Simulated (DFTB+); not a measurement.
**Geometry relaxation, with input and output: CH6B2ClGa**

The run: geometry relaxation of CH6B2ClGa, SMILES B[B](C)[GaH][Cl]. Method and program: GFN2-xTB, R-SCC, dispersion built in (DFTB+ 25.1).

The geometry comes from this level: GFN2-xTB.

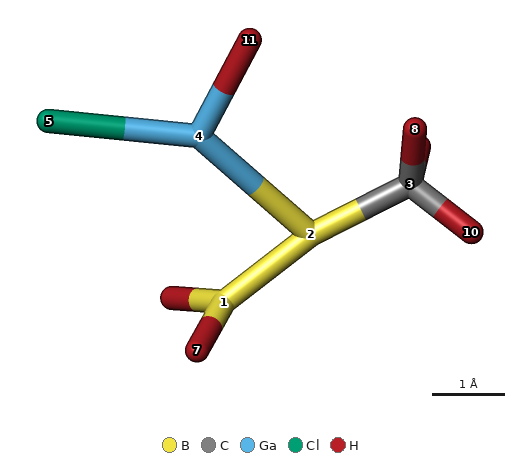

Fig. 1: The input geometry (stick view, seen at a tilt; atoms are numbered from 1 in the order of the input). Sticks mark near contacts.

### Key numbers

| quantity | value |
| --- | --- |
| outcome | converged |
| Mermin free energy | −13.415782 hartree |
| basis functions | 36 |
| largest force | 0.010 eV/Å |
| HOMO | −10.00 eV |
| LUMO | −7.36 eV |
| dipole moment | 4.65 D |
| hardware | 1 thread of Intel Xeon (Granite Rapids), 32 GiB of memory available, shared host |
| peak memory | 0.071 GiB |

### Notes

Settings chosen away from the usual ones: gtol. These settings are looser than, or depart from, a standard set-up, so the numbers are not reference values for this system.

### Input (dftb_in.hsd)
```
Geometry = GenFormat {
  <<< "start.gen"
}
Driver = GeometryOptimisation {
  Optimiser = Rational {}
  MaxSteps = 200
  Convergence = {
    GradElem = 0.01
  }
  AppendGeometries = Yes
}
Hamiltonian = xTB {
  Method = "GFN2-xTB"
  SCCTolerance = 1e-08
}
Analysis = {
  PrintForces = Yes
}
Options = {
  WriteResultsTag = Yes
}
ParserOptions = {
  ParserVersion = 14
}
```

### File start.gen
```
11 C
B C Ga Cl H
   1  1      0.153310      1.712100     -0.094900
   2  1      0.480410      0.290600      0.411920
   3  2      1.013130     -0.976980      1.117350
   4  3     -1.114990     -0.259700     -1.081990
   5  4     -2.609410      0.584680     -2.323040
   6  5     -0.743400      2.342560      0.344410
   7  5      0.647970      2.161020     -1.069380
   8  5      0.895970     -1.874090      0.495540
   9  5      0.409380     -1.152950      2.013120
  10  5      2.049640     -0.923800      1.447460
  11  5     -1.182010     -1.903440     -1.260500
```

Run as:
```bash
dftb+ > run.log
```

### What the program printed
```
|  DFTB+ development version (commit: a23bfb2)

Reading input file 'dftb_in.hsd'
Parser version: 14

--------------------------------------------------------------------------------

Processed input in HSD format written to 'dftb_pin.hsd'

Starting initialization...
--------------------------------------------------------------------------------
OpenMP threads:              1
Chosen random seed:          647429137
Current stacksize:           unlimited
Mode:                        Geometry optimisation relaxation
Self consistent charges:     Yes
SCC-tolerance:                 0.100000E-07
Max. scc iterations:                    100
Shell resolved Hubbard:      Yes
Spin polarisation:           No
Nr. of up electrons:            13.000000
Nr. of down electrons:          13.000000
Periodic boundaries:         No
Electronic solver:           Relatively robust
Mixer:                       Broyden mixer
Mixing parameter:                  0.200000
Nr. of chrg. vec. in memory:            100
Max. SCC-cycles:                        100
Max. nr. of geometry steps:             200
tblite library version:      0.3.0
-> parametrization:          GFN2-xTB
-> repulsion:                Yes
-> dispersion:               Yes
-> halogen bonding:          No
-> electrostatics:           Yes
   -> isotropic:             Yes
   -> anisotropic:           Yes
   -> third-order:           Yes
Electronic temperature:              0.950045E-03 H      0.258520E-01 eV
Initial charges:             Set automatically (system chrg:   0.000E+00)
Included shells:             B:  s, p
                             C:  s, p
                            Ga:  s, p, d
                            Cl:  s, p, d
                             H:  s
Extra options:
                             Mulliken analysis
                             Force calculation
Force type                   original

--------------------------------------------------------------------------------

***  Geometry step: 0

 iSCC Total electronic   Diff electronic      SCC error
    1   -0.13407190E+02    0.00000000E+00    0.24275565E+01
    2   -0.13482270E+02   -0.13407190E+02    0.22154637E+01
    3   -0.13482343E+02   -0.75080172E-01    0.10024665E+01
    4   -0.13513478E+02   -0.72504676E-04    0.62262446E+00
    5   -0.13519422E+02   -0.31134828E-01    0.10777278E+00
    6   -0.13519693E+02   -0.59442767E-02    0.89021698E-01
    7   -0.13519601E+02   -0.27079459E-03    0.32851605E-01
    8   -0.13519816E+02    0.91655041E-04    0.18125555E-01
    9   -0.13519878E+02   -0.21514762E-03    0.13374567E-01
   10   -0.13519896E+02   -0.61364625E-04    0.94224515E-02
   11   -0.13519913E+02   -0.18242939E-04    0.74605359E-02
   12   -0.13519978E+02   -0.17396561E-04    0.49661328E-02
   13   -0.13519985E+02   -0.64631150E-04    0.32687483E-02
   14   -0.13519983E+02   -0.70309340E-05    0.10727049E-02
   15   -0.13519979E+02    0.19556400E-05    0.97564011E-03
   16   -0.13519981E+02    0.38963340E-05    0.17839639E-03
   17   -0.13519982E+02   -0.22653833E-05    0.10108345E-03
   18   -0.13519982E+02   -0.62666966E-06    0.45451264E-04
   19   -0.13519982E+02    0.27612373E-07    0.15919803E-04
   20   -0.13519982E+02    0.26904713E-06    0.29090653E-04
   21   -0.13519982E+02   -0.12504792E-07    0.24253833E-05
   22   -0.13519982E+02    0.71924516E-07    0.19276837E-05
   23   -0.13519982E+02   -0.17034516E-08    0.10328829E-06
   24   -0.13519982E+02    0.36543231E-08    0.29184585E-07
   25   -0.13519982E+02   -0.52226135E-09    0.29734825E-07
   26   -0.13519982E+02   -0.99298347E-12    0.21901015E-07
   27   -0.13519982E+02   -0.12766677E-09    0.91079434E-08

Total Energy:                      -13.4157824644 H         -365.0620 eV
Extrapolated to 0K:                -13.4157824644 H         -365.0620 eV
Total Mermin free energy:          -13.4157824644 H         -365.0620 eV
Force related energy:              -13.4157824644 H         -365.0620 eV

total energy  -1.3415782E+01 H       energy change -1.3415782E+01 H
gradient norm  3.3537490E-04 H/a0    max. gradient  1.6483522E-04 H/a0
step length    0.0000000E+00 a0      max. step      0.0000000E+00 a0

Geometry converged

--------------------------------------------------------------------------------
--------------------------------------------------------------------------------
SCC                                    +       0.01 ( 83.5%)       0.01 ( 77.8%)
--------------------------------------------------------------------------------
Missing                                +       0.00 ( 16.5%)       0.00 ( 22.2%)
Total                                  =       0.02 (100.0%)       0.02 (100.0%)
--------------------------------------------------------------------------------
```

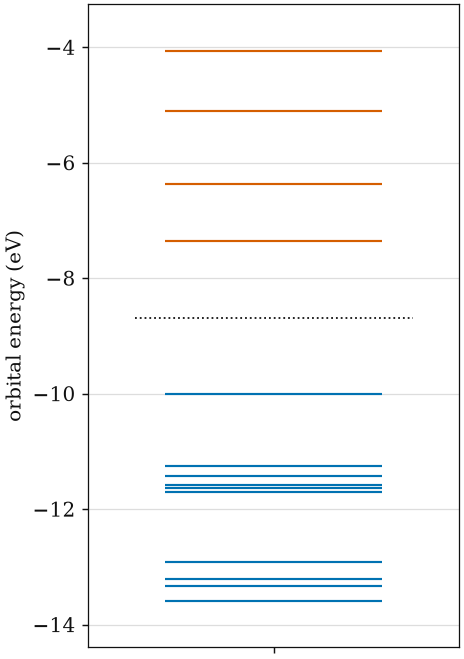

Fig. 2: Orbital energies near the frontier; the dotted line parts filled from empty levels, and levels within 0.02 eV of each other stand side by side. Highest filled −10.00 eV, lowest empty −7.36 eV, 2.64 eV apart.

Timing: the DFTB+ run behind this (11 atoms in its input) needed 0.06 s on one thread of Intel Xeon 6975P-C (Granite Rapids). The machine was shared with other jobs, which can slow a run.
